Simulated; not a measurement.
# 4-layer 1T-MgBr2 (AA) in a perpendicular field, part 2 of 3

What dipole does a perpendicular field induce in the 4-layer 1T-MgBr2 (AA), and does the gap follow? A positive field points along +c.

Plane-wave DFT, PBE-D3(BJ), built-in PAW (set soft_1); PAW set soft_1.

So far, gap on the k-mesh (eV): step 2 (relaxing the slab) 4.55.

### Step 3. Atoms held, field 0

A sawtooth potential applies the field, turning back in the middle of the vacuum. With the dipole correction the typed value is the field outside the slab. The induced dipole is small, so the SCF threshold is tight.

The cell differs from the one that the last finished run ended in (c 70.005 → 39.893 Å).

Contents of input.yaml:

```yaml
crystal:
  lattice:
    - [3.8207180297, 0.0, 0.0]
    - [-1.9103590148, 3.3088388744, 0.0]
    - [0.0, 0.0, 39.893406338]
  atoms:
    - { symbol: Br, position: [0.6666666667, 0.3333333333, 0.2256011914] }
    - { symbol: Mg, position: [0.0, 0.0, 0.263630174] }
    - { symbol: Br, position: [0.3333333333, 0.6666666667, 0.3015450436] }
    - { symbol: Br, position: [0.6666666667, 0.3333333333, 0.3834049652] }
    - { symbol: Mg, position: [0.0, 0.0, 0.4212872007] }
    - { symbol: Br, position: [0.3333333333, 0.6666666667, 0.4591664952] }
    - { symbol: Br, position: [0.6666666667, 0.3333333333, 0.5408335048] }
    - { symbol: Mg, position: [0.0, 0.0, 0.5787127993] }
    - { symbol: Br, position: [0.3333333333, 0.6666666667, 0.6165950348] }
    - { symbol: Br, position: [0.6666666667, 0.3333333333, 0.6984549564] }
    - { symbol: Mg, position: [0.0, 0.0, 0.736369826] }
    - { symbol: Br, position: [0.3333333333, 0.6666666667, 0.7743988086] }
kpoints:
  mp_grid: { grid: [12, 12, 1] }
  band_path:
    path: [[0, 0, 0], [0.5, 0, 0], [0.33333333, 0.33333333, 0], [0, 0, 0]]
    npoints: 16
hamiltonian:
  xc: pbe
  dispersion: d3bj
  pseudopotentials: { kind: paw, paw: { folder: soft_1 } }
scf:
  occupations: { method: fermi_dirac, width: 0.02585 }
  convergence: { dr2_threshold: 1.0e-10 }
efield:
  axis: 3
  dipole_correction: true
  ramp_position: 0.97
  ramp_width: 0.06
  amplitude: 0
output:
  dos: { projected: true, e_range: [-6, 5] }
  write_potential: true
  write_density: true
  volumetric_format: npy
  elf: true
```

The run is started by

```console
dft run input.yaml --threads 4 --pin off --max-ram 12288MiB --backend cpu --events-out ev --progress --plain --runs-dir out
```

Numbers of over 12 decimals in the logs are rounded to 6 here.

Log:

```text
[...]
Crystal: 12 atoms, lattice volume = 504.338 Å³
Basis set: ecut = 420 eV, 9865 PW (Γ)
Bands: 60, of which v1, the nominal top of the filled ones, is band 48 counted from 1 (47 counted from 0)
Symmetry: 6 space group operations
k-points: 19 of 144 (time reversal used)
[...]
SCF iter   1: F=—  HF=-29982.469306 eV  |F-HF|=—  |Δ(HF+E_count)|=         —  Δρ=1.87e-2  dr2=3.12e0  ethr=3.10e-3  p=0.000 e·Å  D=1.44e-13 V/Å  ΔV_dip=-0.00 eV  dr2_dipole=1.15e-7  V_vac-E_F(+/−)=5.40/5.40 eV  ⟨swp⟩=10.8  Hψ=5470  notcnv=0
efield: sawtooth ramp at fractional position 0.9700 (set: `efield.ramp_position`, or a place that a band, a saddle search or an elastic batch's reference lends), width 0.0600; the density the first Hamiltonian is built on has a dipole p = 0.000 e·Å; the dipole correction subtracts the counter field D = 1.44e-13 V/Å, which shifts the + side's vacuum level by -0.00 eV against the − side's; the planar-averaged density in the ramp window peaks in size at 8.5e-6 e/Å³
[...]
SCF iter   2: F=—  HF=-29981.678088 eV  |F-HF|=—  |Δ(HF+E_count)|=   7.91e-1  Δρ=8.87e-3  dr2=4.95e-1  ethr=3.10e-3  p=0.000 e·Å  D=6.78e-5 V/Å  ΔV_dip=-0.00 eV  dr2_dipole=9.51e-8  V_vac-E_F(+/−)=5.21/5.21 eV  ⟨swp⟩=2.1  Hψ=1765  notcnv=0  defer=128
[...]
SCF iter  11: F=-29981.644188 eV  HF=-29981.644188 eV  |F-HF|=7.64e-11  |Δ(HF+E_count)|=  1.16e-10  Δρ=2.75e-8  dr2=1.06e-11  ethr=1.00e-12  p=-0.000 e·Å  D=-8.42e-8 V/Å  ΔV_dip=0.00 eV  dr2_dipole=2.07e-13  V_vac-E_F(+/−)=4.98/4.98 eV  ⟨swp⟩=14.9  Hψ=4365  notcnv=0
SCF 1 converged in 11 iterations: F = -29981.644188 eV  dr2 = 1.06e-11
[...]
NSCF: frozen V_eff on 49 k-points
efield: sawtooth ramp at fractional position 0.9700 (kept from the solve that this one continues, or follows in the run), width 0.0600; the density the first Hamiltonian is built on has a dipole p = -0.000 e·Å; the dipole correction subtracts the counter field D = -8.42e-8 V/Å, which shifts the + side's vacuum level by +0.00 eV against the − side's; the planar-averaged density in the ramp window peaks in size at 8.4e-6 e/Å³
[...]
SCF converged after 11 iterations
Free energy (F): -29981.644188 eV
[...]
Internal energy: -29981.644188 eV  (E = F + TS)
E sigma→0 (E₀):  -29981.644188 eV
Fermi energy:    1.288020 eV
Dipole field:    D = 0.000000 V/Å  (p = 0.000001 e·Å, saw-weighted, corrected)
Work function:   Φ+ = 4.9811 eV   Φ− = 4.9811 eV
Levels:          The Fermi level and band energies are counted from a zero that moves with the ramp; work functions are not
[...]
--- Band table (eV; the first three rows and the last of 19) ---
  k-point 0: bands = [... 44 lower, -1.0645, -1.0534, -1.0534, -1.0439, 3.5301, 3.7649, 4.1184, 4.4797, ... 8 higher]
  k-point 1: bands = [... 44 lower, -1.1153, -1.0838, -1.0692, -1.0191, 3.8441, 4.0471, 4.3638, 4.6967, ... 8 higher]
  k-point 2: bands = [... 44 lower, -1.1910, -1.1507, -1.1286, -1.0710, 4.5223, 4.6441, 4.8465, 5.0661, ... 8 higher]
  k-point 18: bands = [... 44 lower, -1.6483, -1.6483, -1.5134, -1.5134, 4.9697, 5.1644, 5.4167, 5.6353, ... 8 higher]
```

It took 44 s on 4 threads of Arm Neoverse V1, shared host; peak memory 1.6 GiB.

The column dr2 measures how far the density is from self-consistency, as an energy; F and HF (Harris–Foulkes) agree once it is small.

Numbers from this step:

```
dipole along the normal            : 8.39e-7 e·Å
gap along the path                 : 4.547 eV
smallest direct gap along the path : 4.574 eV
ionisation energy, upper face      : 7.286 eV
electron affinity, upper face      : 2.739 eV
gap, the smaller of path and mesh  : 4.547 eV
```

The electron's electrostatic potential energy less the Fermi level oscillates, so the rows of the table below give means over windows of 2.5 Å about each position, cut where the curve ends. Its maxima inside the range that stand out by 2 % of the span (Å: eV): 10.5: -5.72, 13.6: 1.77, 16.8: -5.76, 19.9: 1.77, 23.0: -5.76, 26.3: 1.77, 29.4: -5.72. Its minima: 9.8: -6.37, 11.2: -6.41, 16.1: -6.42, 17.6: -6.40, 22.3: -6.40, 23.8: -6.42, 28.7: -6.41, 30.1: -6.37.

Running mean over a fixed 2.5 Å (it still follows the layers) of the planar mean; the ramp of the sawtooth is left out. Table of electron's electrostatic potential energy less the Fermi level by z; means over each step:

```csv
z (Å),electron's electrostatic potential energy less the Fermi level (eV)
5.0,4.98
7.5,2.12
10.0,-5.50
12.5,-2.04
15.0,-2.62
17.5,-5.26
20.0,-0.0351
22.5,-5.43
25.0,-2.27
27.5,-2.39
30.0,-5.33
32.5,2.43
35.0,4.98
```

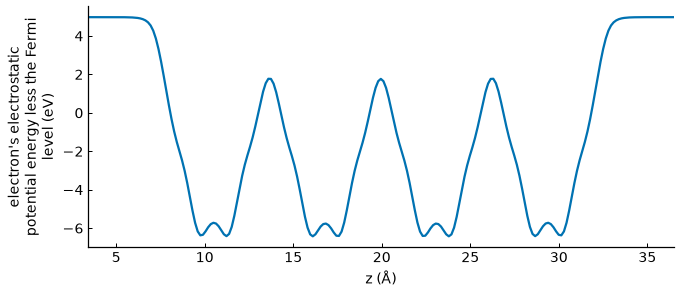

Electron's electrostatic potential energy less the Fermi level against z.

The density of states has structure finer than the step of the table below, so its rows give means over 0.5 eV, whole bins alone (the curve runs from -6 to 4.23 eV). Peaks (eV: height): -5.37: 21.4, -5.28: 20.3, -4.98: 14.0, -3.44: 18.3, -2.91: 36.0, -2.77: 42.2, 3.87: 19.1.

Density of states against energy, zero at the Fermi level of the run, which the smearing sets inside the gap; means over each step:

```
energy (eV)  density of states (states/eV a cell)
       -5.5                                  11.8
       -5.0                                  11.6
       -4.5                                  5.93
       -4.0                                  11.1
       -3.5                                  16.0
       -3.0                                  24.4
       -2.5                                  13.6
       -2.0                                     0
       -1.5                                     0
       -1.0                                     0
       -0.5                                     0
        0.0                                     0
        0.5                                     0
        1.0                                     0
        1.5                                     0
        2.0                                2.5e-4
        2.5                                 0.232
        3.0                                  1.40
        3.5                                  7.07
```

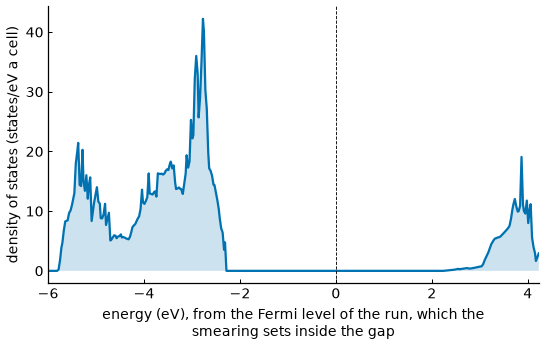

Density of states against energy.

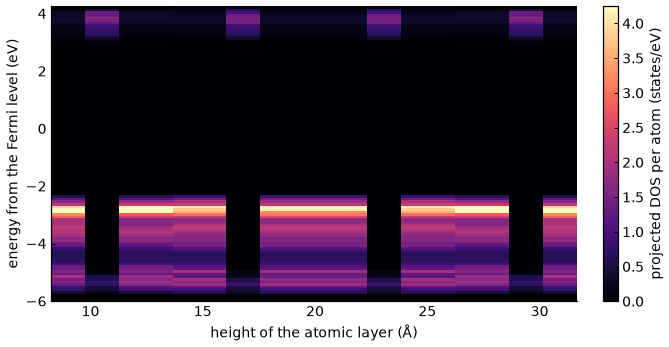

Projected DOS per atom over height of the atomic layer and energy from the Fermi level. Layers: Br Mg Br Br Mg Br Br Mg Br Br Mg Br from below.

The electronic bands at the labelled points (eV, zero at the Fermi level of the run, which the smearing sets inside the gap):

| point | band 45 | band 46 | band 47 | band 48 | band 49 | band 50 | band 51 | band 52 |
| --- | --- | --- | --- | --- | --- | --- | --- | --- |
| Γ | -2.35 | -2.34 | -2.34 | -2.33 | 2.24 | 2.48 | 2.83 | 3.19 |
| M | -2.89 | -2.83 | -2.76 | -2.72 | 3.06 | 3.06 | 3.12 | 3.18 |
| K | -2.94 | -2.94 | -2.80 | -2.80 | 3.68 | 3.88 | 4.13 | 4.35 |
| Γ | -2.35 | -2.34 | -2.34 | -2.33 | 2.24 | 2.48 | 2.83 | 3.19 |

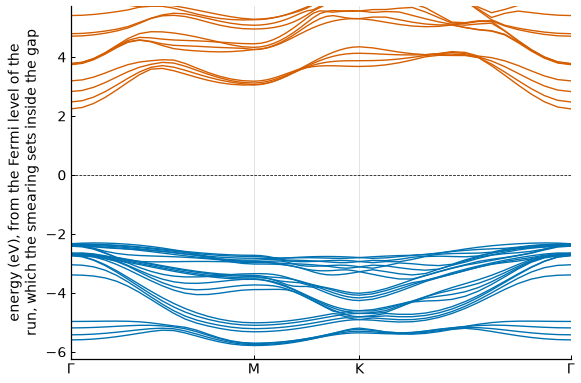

Electronic bands along the path; lines of filled and empty bands in two colours.

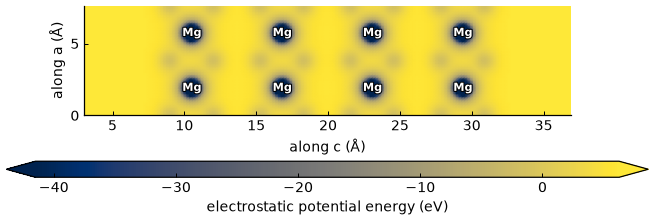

Electrostatic potential energy in the ca plane at fractional y = 0.000, with atoms of Mg within 0.2 Å of it. With pseudopotentials it is smooth inside the atoms' cores, unlike the true potential. The map starts off the cell's origin, so that atoms lie inside it. The far vacuum is left out of the map.

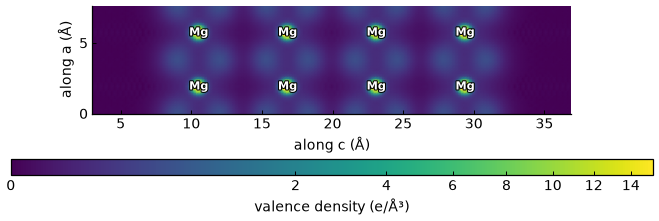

Valence density in the ca plane at fractional y = 0.000, with atoms of Mg within 0.2 Å of it. It is the smooth field of the valence electrons, not physical close to the nuclei. The map starts off the cell's origin, so that atoms lie inside it. The colour scale is stretched toward low values. The far vacuum is left out of the map.

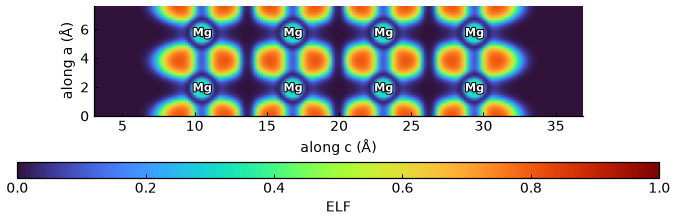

ELF in the ca plane at fractional y = 0.000, with atoms of Mg within 0.2 Å of it. It is the smooth field of the valence electrons, not physical close to the nuclei. The map starts off the cell's origin, so that atoms lie inside it. The far vacuum is left out of the map.

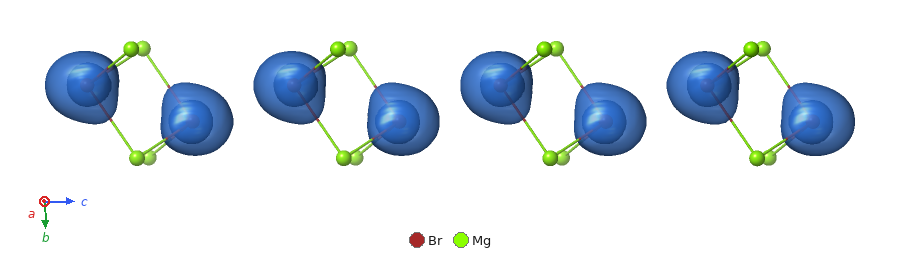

Surface of ELF = 0.83.

The gap is 4.55 eV, with the valence edge 7.29 eV and the conduction edge 2.74 eV under the upper vacuum level.

### Step 4. Atoms held, field 0.1 V/Å

input.yaml: that of step 3 with these lines changed.

```diff
@@ -35,5 +35,4 @@
   ramp_width: 0.06
-  amplitude: 0
+  amplitude: 0.1
 output:
-  dos: { projected: true, e_range: [-6, 5] }
   write_potential: true
@@ -41,2 +40 @@
   volumetric_format: npy
-  elf: true
```

Log:

```text
[...]
Crystal: 12 atoms, lattice volume = 504.338 Å³
Basis set: ecut = 420 eV, 9865 PW (Γ)
Bands: 60, of which v1, the nominal top of the filled ones, is band 48 counted from 1 (47 counted from 0)
Symmetry: 6 space group operations
k-points: 19 of 144 (time reversal used)
[...]
k-point 0: bands = [... 44 lower, -0.9890, -0.9617, -0.7709, -0.7709, 3.4005, 3.7881, 4.1429, 4.5403, ... 8 higher]
  k-point 1: bands = [... 44 lower, -1.0384, -1.0114, -0.8940, -0.7927, 3.7008, 4.0714, 4.3947, 4.7665, ... 8 higher]
  k-point 2: bands = [... 44 lower, -1.2094, -1.0835, -0.9523, -0.8640, 4.3364, 4.6564, 4.8984, 5.1721, ... 8 higher]
  k-point 18: bands = [... 44 lower, -1.6491, -1.6112, -1.3803, -1.3386, 4.8499, 5.1532, 5.4273, 5.7531, ... 8 higher]
[key lines of the parts left out:]
SCF converged after 11 iterations
Free energy (F): -29981.650253 eV
Fermi energy:    1.335365 eV
Dipole field:    D = 0.043526 V/Å  (p = 0.121313 e·Å, saw-weighted, corrected)
```

The job ended after 44 s (4 threads; peak memory 1.4 GiB; 2.9 min of CPU time).

The dipole is 0.121 e·Å, and the gap 4.171 eV.

### Step 5. Atoms held, field -0.1 V/Å

input.yaml: that of step 4 with these lines changed.

```diff
@@ -35,3 +35,3 @@
   ramp_width: 0.06
-  amplitude: 0.1
+  amplitude: -0.1
 output:
```

Log:

```text
[...]
Crystal: 12 atoms, lattice volume = 504.338 Å³
Basis set: ecut = 420 eV, 9865 PW (Γ)
Bands: 60, of which v1, the nominal top of the filled ones, is band 48 counted from 1 (47 counted from 0)
Symmetry: 6 space group operations
k-points: 19 of 144 (time reversal used)
[...]
k-point 0: bands = [... 44 lower, -0.9890, -0.9617, -0.7709, -0.7709, 3.4005, 3.7881, 4.1429, 4.5403, ... 8 higher]
  k-point 1: bands = [... 44 lower, -1.0384, -1.0114, -0.8940, -0.7927, 3.7008, 4.0714, 4.3947, 4.7665, ... 8 higher]
  k-point 2: bands = [... 44 lower, -1.2094, -1.0835, -0.9523, -0.8640, 4.3364, 4.6564, 4.8984, 5.1721, ... 8 higher]
  k-point 18: bands = [... 44 lower, -1.6491, -1.6112, -1.3803, -1.3386, 4.8499, 5.1532, 5.4273, 5.7531, ... 8 higher]
[key lines of the parts left out:]
SCF converged after 11 iterations
Free energy (F): -29981.650253 eV
Fermi energy:    1.335365 eV
Dipole field:    D = -0.043526 V/Å  (p = -0.121313 e·Å, saw-weighted, corrected)
```

Wall time 44 s (4 threads); peak memory 1.4 GiB; 2.9 min of CPU time.

The dipole is -0.121 e·Å, and the gap 4.171 eV.

### Step 6. Atoms held, field 0.2 V/Å

input.yaml: that of step 5 with these lines changed.

```diff
@@ -35,3 +35,3 @@
   ramp_width: 0.06
-  amplitude: -0.1
+  amplitude: 0.2
 output:
```

Log:

```text
[...]
Crystal: 12 atoms, lattice volume = 504.338 Å³
Basis set: ecut = 420 eV, 9865 PW (Γ)
Bands: 60, of which v1, the nominal top of the filled ones, is band 48 counted from 1 (47 counted from 0)
Symmetry: 6 space group operations
k-points: 19 of 144 (time reversal used)
[...]
k-point 0: bands = [... 44 lower, -0.8098, -0.7726, -0.4659, -0.4659, 3.1533, 3.7523, 4.2028, 4.4753, ... 8 higher]
  k-point 1: bands = [... 44 lower, -0.8645, -0.7769, -0.6402, -0.4895, 3.4407, 4.0258, 4.4651, 4.7425, ... 8 higher]
  k-point 2: bands = [... 44 lower, -1.0700, -0.9674, -0.7252, -0.5638, 4.0457, 4.5751, 4.9777, 5.0787, ... 8 higher]
  k-point 18: bands = [... 44 lower, -1.5837, -1.5090, -1.1397, -1.0611, 4.6157, 5.0814, 5.4948, 5.9839, ... 8 higher]
[key lines of the parts left out:]
SCF converged after 11 iterations
Free energy (F): -29981.668452 eV
Fermi energy:    1.363483 eV
Dipole field:    D = 0.087062 V/Å  (p = 0.242656 e·Å, saw-weighted, corrected)
```

Elapsed: 46 s, on 4 threads; peak memory 1.4 GiB.

The dipole is 0.243 e·Å, and the gap 3.619 eV.

[end of part 2 of 3]

[Logs are printed without paths, hosts, clocks, repeated set-up lines and the standing remarks that a program may print on its own settings, such as how far it seeks lower states.]

[Hosts, paths, dates, database ids (printed as entryN), source tags and the programs' standing remarks are cut or masked in the printed files.]

[Maps of the electrostatic potential energy from the program leave out the sawtooth potential of an applied field or a dipole correction, so their vacuum need not be flat; planar profiles and work functions include it.]
